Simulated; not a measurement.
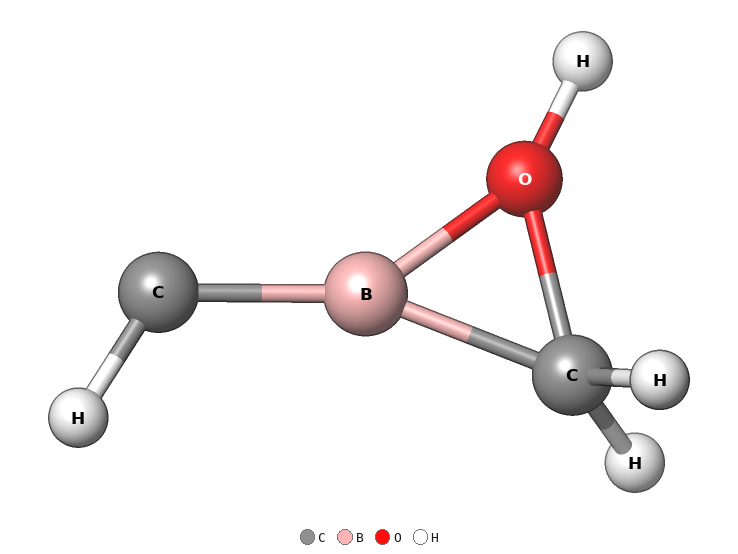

The structure as it stands in the input.

Input file:

```yaml
crystal:
  periodic: [false, false, false]
  atoms:
    - {symbol: C, position_ang: [-0.896620, 1.265669, -0.247687]}
    - {symbol: B, position_ang: [-0.085746, 0.074104, -0.198118]}
    - {symbol: C, position_ang: [0.777071, -1.040132, 0.425852]}
    - {symbol: O, position_ang: [0.459491, -0.952250, -0.998155]}
    - {symbol: H, position_ang: [0.592564, -1.414182, -1.840657]}
    - {symbol: H, position_ang: [-1.125724, 1.848887, 0.642041]}
    - {symbol: H, position_ang: [0.355292, -1.928266, 0.907380]}
    - {symbol: H, position_ang: [1.845177, -0.925713, 0.637051]}
basis:
  gaussian: {orbitals: def2-SVPD}
total_charge: -1
hamiltonian: {xc: pbe, dispersion: d4}
relax: {f_tol: 0.03, max_steps: 250}
```

It was started with:

```sh
dft run in.yaml --threads 2 --pin off --events-out ev --progress --plain --max-ram 4352MiB
```

What the program printed (its end):

```
938 factors; their error is unknown
mean field -4851.11334315 eV, -178.2751271582 hartree, gradient 2.4e-5 eV, S^2 0.000000; 1 other end points of the search recorded, 0 dependent functions left out
the calculation of the forces begins
reference -4851.11338391 eV, -178.2751286558 hartree; 15, 15 occupied and 100, 100 virtual orbitals, 938 factors
Total energy: -4851.25134593 eV, -178.2801986666 hartree
Atom 0 at    -0.877725     1.451484     0.495347 Å, force    -0.002558     0.007411    -0.006107 eV/Å
Atom 1 at    -0.193135     0.340701     0.184937 Å, force    -0.014230     0.012009     0.000567 eV/Å
Atom 2 at     0.629060    -0.971131    -0.038277 Å, force    -0.001823    -0.009328     0.001274 eV/Å
Atom 3 at     0.713973    -1.383675    -1.448603 Å, force     0.001510     0.002246    -0.001560 eV/Å
Atom 4 at     1.237562    -2.205630    -1.473458 Å, force     0.001065     0.001707     0.001762 eV/Å
Atom 5 at    -1.438419     2.357668     0.709201 Å, force     0.004107    -0.006053     0.003304 eV/Å
Atom 6 at     0.180104    -1.814430     0.545119 Å, force     0.000895    -0.002083     0.002631 eV/Å
Atom 7 at     1.670084    -0.846870     0.353442 Å, force     0.011034    -0.005909    -0.001872 eV/Å
Dipole moment:     0.688585    -1.106392    -0.217586 e Å
```

Run time: the calculation behind this (8 atoms in its input) needed 20 s of wall time on 2 threads of Arm Neoverse V2. The host was shared, so the time is rough. The program was a development build.
